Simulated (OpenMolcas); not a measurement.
# H3NO (SMILES NO): a chain of runs

We compute the energy (HF/ANO-R0), then the energy (CASSCF(8,8)/ANO-R2), then a single-point energy (CASPT2(8,8)/ANO-R2) of H3NO. 

Program for the calculation: OpenMolcas 26.06.

### 1 The molecule

H3NO: 5 atoms, total charge 0, spin state singlet. As SMILES, `NO`. The coordinates come from a GFN2-xTB relaxation. This is one conformer, not always the lowest.

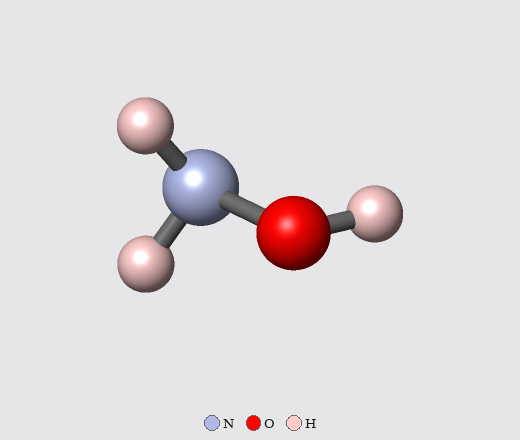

Viewed from a chosen angle; nitrogen light blue, oxygen red, hydrogen pink.

### 2 The energy at HF/ANO-R0 (sfX2C) (run 1)

Contents of step1.inp:

```
&GATEWAY
Coord
5
bohr
N     -0.33809090    -0.69247124    -0.59133310
O      0.70246789     1.27414784     0.94818898
H     -0.30570100    -2.27927427     0.50126875
H     -2.18582731    -0.21601459    -0.85910729
H      2.12715131     1.91359337     0.00100155
Basis=ANO-R0
Group=NoSym
&SEWARD
&SCF
PrOrbitals=0
```

Launch:

```
$ export MOLCAS_MEM=1860
$ pymolcas step1.inp > step1.log
```

What it wrote:

```text
--- Start Module: gateway ---
[...]
--- Stop Module: gateway /rc=_RC_ALL_IS_WELL_ ---
--- Start Module: seward ---
[...]
      Basis functions           13
--- Stop Module: seward /rc=_RC_ALL_IS_WELL_ ---
--- Start Module: scf ---
[...]
       Convergence after  10 Iterations
[...]
::    Total SCF energy                               -130.5942976702
[...]
      Total spin, S                                     0.0000000000
[...]
      Total electronic charge=   18.000000
      Total            charge=   -0.000000
[...]
      Dipole Moment (debye):
      Origin of the operator (angstrom)=    0.0983    0.1618    0.1046
                   X= -1.2581E-01               Y= -9.6733E-02               Z=  6.5690E-02           Total=  1.7176E-01
      Quadrupole Moment (debye*angstrom):
[...]
--- Stop Module: scf /rc=_RC_ALL_IS_WELL_ ---
[...]
```

Run time: 1.7 s. Hardware: 1 thread of Arm Neoverse V1, shared host; peak memory 0.38 GiB.

### 3 The energy at CASSCF(8,8)/ANO-R2 (sfX2C, RICD fitting) (run 2)

Contents of step2.input:

```
>>> EXPORT MOLCAS_PRINT=2

&GATEWAY
  COORD
  5
  bohr
  N     -0.33809090    -0.69247124    -0.59133310
  O      0.70246789     1.27414784     0.94818898
  H     -0.30570100    -2.27927427     0.50126875
  H     -2.18582731    -0.21601459    -0.85910729
  H      2.12715131     1.91359337     0.00100155
  BASIS=ANO-R0
  GROUP=NoSym

&SEWARD

&RASSCF
  FILEORB=$CurrDir/step1.ScfOrb
  SPIN=1
  NACTEL=8 0 0
  INACTIVE=5
  RAS2=8
  ORBLISTING=Nothing
>>> COPY $Project.RunFile RUNFIL1
>>> COPY $Project.RasOrb INPORB

&GATEWAY
  COORD
  5
  bohr
  N     -0.33809090    -0.69247124    -0.59133310
  O      0.70246789     1.27414784     0.94818898
  H     -0.30570100    -2.27927427     0.50126875
  H     -2.18582731    -0.21601459    -0.85910729
  H      2.12715131     1.91359337     0.00100155
  BASIS=ANO-R2
  GROUP=NoSym
  RICD

&SEWARD
>>> COPY $Project.RunFile RUNFIL2

&EXPBAS

&RASSCF
  FILEORB=$Project.ExpOrb
  SPIN=1
  NACTEL=8 0 0
  INACTIVE=5
  RAS2=8
  ORBLISTING=Nothing
  ORBAPPEAR=Compact
```

Launch:

```
$ export MOLCAS_MEM=1860
$ pymolcas step2.input > step2.log
```

What it wrote:

```text
--- Start Module: gateway ---
[...]
--- Stop Module: gateway /rc=_RC_ALL_IS_WELL_ ---
[...]
      Basis functions           13
[...]
      Number of active orbitals                  8
[...]
      Spin quantum number                      0.0
[...]
      Active orbitals                            8
[...]
      Number of CSFs                          1764
[...]
      Number of root(s) required                 1
[...]
      Convergence after 14 iterations
[...]
      printout of CI-coefficients larger than  0.05 for root  1
      energy=    -130.701204
      conf/sym  11111111     Coeff  Weight
             1  22220000  -0.96740 0.93586
            18  22202000   0.05370 0.00288
            31  22udu0d0  -0.06842 0.00468
            63  22020020   0.08011 0.00642
            97  20220002   0.12419 0.01542
           110  02220200   0.09619 0.00925
      Natural orbitals and occupation numbers for root  1
      sym 1:   1.967730   1.948869   1.971708   1.979793   0.023628   0.031692   0.026250   0.050331
      ************************************************************************************************************************
      *                                                    Final results                                                     *
[...]
::    RASSCF root number  1 Total energy:   -130.70120358
[...]
      Basis functions          108
[...]
--- Start Module: expbas ---
[...]
--- Stop Module: expbas /rc=_RC_ALL_IS_WELL_ ---
--- Start Module: rasscf ---
[...]
      Convergence after 16 iterations
[...]
      Natural orbitals and occupation numbers for root  1
      sym 1:   1.976069   1.960037   1.977319   1.979191   0.021830   0.023253   0.021550   0.040751
      ************************************************************************************************************************
      *                                                    Final results                                                     *
[...]
::    RASSCF root number  1 Total energy:   -131.24633633
[...]
      Total electronic charge=   18.000000
      Total            charge=   -0.000000
[...]
      Dipole Moment (debye):
      Origin of the operator (angstrom)=    0.0983    0.1618    0.1046
                   X= -2.3485E-01               Y= -4.2067E-01               Z= -2.6897E-01           Total=  5.5178E-01
      Quadrupole Moment (debye*angstrom):
[...]
--- Stop Module: rasscf /rc=_RC_ALL_IS_WELL_ ---
[...]
```

Wall time 14 s (1 thread of Arm Neoverse V1, shared host); peak memory 0.38 GiB.

### 4 The energy at CASPT2(8,8)/ANO-R2 (sfX2C, RICD fitting, ipea shift 0.25 Eh, pt2 variant SS) (run 3)

Contents of step3.inp:

```
>>> EXPORT MOLCAS_PRINT=2

&GATEWAY
  Coord
  5
  bohr
  N     -0.33809090    -0.69247124    -0.59133310
  O      0.70246789     1.27414784     0.94818898
  H     -0.30570100    -2.27927427     0.50126875
  H     -2.18582731    -0.21601459    -0.85910729
  H      2.12715131     1.91359337     0.00100155
  Basis=ANO-R2
  Group=NoSym
  RICD

&SEWARD

&RASSCF
  FileOrb=$CurrDir/step2.RasOrb
  Spin=1
  Nactel=8 0 0
  Inactive=5
  Ras2=8
  OrbListing=Nothing
  OrbAppear=Compact

&CASPT2
  Imaginary=0.2
```

Launch:

```
$ export MOLCAS_MEM=1860
$ pymolcas step3.inp > step3.log
```

What it wrote:

```text
--- Start Module: gateway ---
[...]
--- Stop Module: gateway /rc=_RC_ALL_IS_WELL_ ---
[...]
      Basis functions          108
[...]
--- Start Module: rasscf ---
[...]
      Number of active orbitals                  8
[...]
      Spin quantum number                      0.0
[...]
      Active orbitals                            8
[...]
      Number of CSFs                          1764
[...]
      Number of root(s) required                 1
[...]
      Convergence after  6 iterations
[...]
      printout of CI-coefficients larger than  0.05 for root  1
      energy=    -131.246336
      conf/sym  11111111     Coeff  Weight
             1  22220000  -0.97339 0.94748
            31  22udu0d0  -0.05824 0.00339
            49  u22dud00  -0.05894 0.00347
            63  22020020   0.06814 0.00464
            97  20220002   0.12065 0.01456
           110  02220200   0.06132 0.00376
      Natural orbitals and occupation numbers for root  1
      sym 1:   1.976065   1.960034   1.977319   1.979190   0.021831   0.023256   0.021551   0.040754
      ************************************************************************************************************************
      *                                                    Final results                                                     *
[...]
::    RASSCF root number  1 Total energy:   -131.24633633
[...]
      Total electronic charge=   18.000000
      Total            charge=   -0.000000
[...]
      Dipole Moment (debye):
      Origin of the operator (angstrom)=    0.0983    0.1618    0.1046
                   X= -2.3483E-01               Y= -4.2059E-01               Z= -2.6889E-01           Total=  5.5168E-01
      Quadrupole Moment (debye*angstrom):
[...]
--- Stop Module: rasscf /rc=_RC_ALL_IS_WELL_ ---
[...]
--- Start Module: caspt2 ---
[...]
      E2 (Variational):          -0.3595408133
      Total energy:            -131.6058771432
[...]
      Reference weight:           0.92351
[...]
::    CASPT2 Root  1     Total energy:   -131.60587714
[...]
--- Stop Module: caspt2 /rc=_RC_ALL_IS_WELL_ ---
[...]
```

Run time: 12 s. Hardware: 1 thread of Arm Neoverse V1, shared host; peak memory 0.13 GiB.

### 5 Summary of results

| quantity | value |
| --- | --- |
| run 1, HF/ANO-R0: total energy | -130.59430 Eh |
| run 1, HF/ANO-R0: dipole moment | 0.17 D |
| run 1, HF/ANO-R0: HOMO energy | -10.09 eV |
| run 1, HF/ANO-R0: LUMO energy | 6.09 eV |
| run 1, HF/ANO-R0: HOMO–LUMO gap | 16.18 eV |
| run 2, CASSCF(8,8)/ANO-R2: total energy | -131.24634 Eh |
| run 2, CASSCF(8,8)/ANO-R2: dipole moment (CASSCF density) | 0.55 D |
| run 3, CASPT2(8,8)/ANO-R2: total energy | -131.60588 Eh |
| run 3, CASPT2(8,8)/ANO-R2: dipole moment (CASSCF density) | 0.55 D |

In words: Mulliken charges (run 2, CASSCF(8,8)/ANO-R2) run from -0.30 on O2 to +0.21 on H5; they depend strongly on the basis.
